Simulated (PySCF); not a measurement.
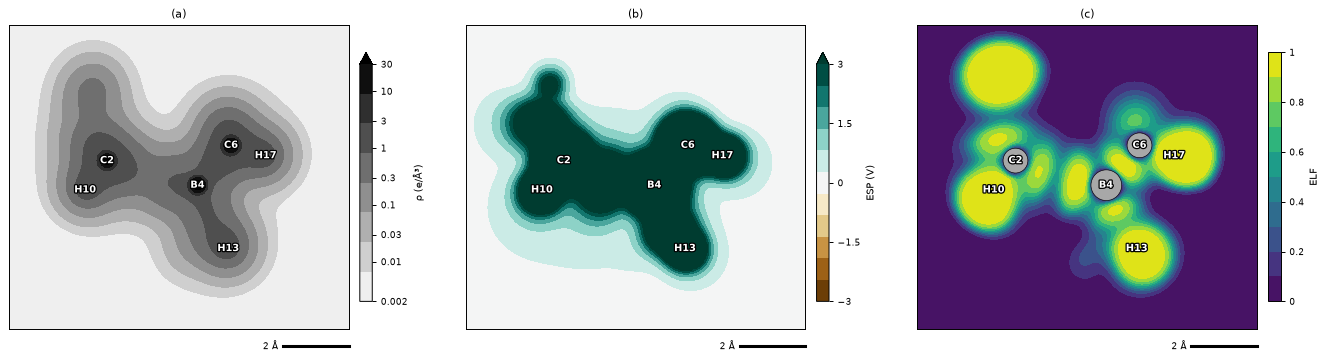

Figure. C₃H₁₁B₃ (SMILES BCBB(C)C). (a) total electron density; (b) molecular electrostatic potential; (c) ELF on the plane of atoms B4, C6 and H17. Grey discs cover the atomic cores in the ELF map.

Geometry: PBE0-D3(BJ)/def2-SVP.

Level of theory: CAM-B3LYP/def2-SVPD, SCF density, gas phase in PySCF.

The calculation's input:

```
{"job": {"kind": "uv", "xc": "CAM-B3LYP", "basis": "def2-SVPD", "ip": true}, "charge": 0, "multiplicity": 1}
B      2.577275    -0.571604    -1.304768
C      1.291714     0.277179    -1.413386
B      0.774171     0.453476     0.067444
B     -0.805788     0.130825     0.527664
C     -1.910321     1.254472     0.553293
C     -1.214189    -1.334914     0.943562
H      2.589868    -1.741684    -1.619778
H      3.584540    -0.087093    -0.840060
H      0.526525    -0.052925    -2.127605
H      1.596791     1.330465    -1.598578
H      1.583455     0.842328     0.891135
H     -2.936603     0.869677     0.437867
H     -1.852290     1.674210     1.577937
H     -1.753696     2.100124    -0.132813
H     -1.614494    -1.783938     0.012065
H     -0.401252    -1.993632     1.282884
H     -2.040870    -1.363483     1.672323
```

Launched as:

```sh
OMP_NUM_THREADS=1 python probes_run.py task.json out
```

Interpret the plot.

Answer.
- The plane passes through C, B and H nuclei.
- C–H (1.11 Å): ρ at the midpoint is about 1.8 e/Å³; the ELF climbs to about 1 towards the hydrogen, as it does in any bond to H; a covalent bond by its length.
- The potential has no marked negative region in this plane.

Timing: the TDDFT CAM-B3LYP/def2-SVPD run behind this (17 atoms in its input) took 96 s on one thread of Arm Neoverse V2, with a peak memory of 1.1 GiB. The host was shared with other jobs.
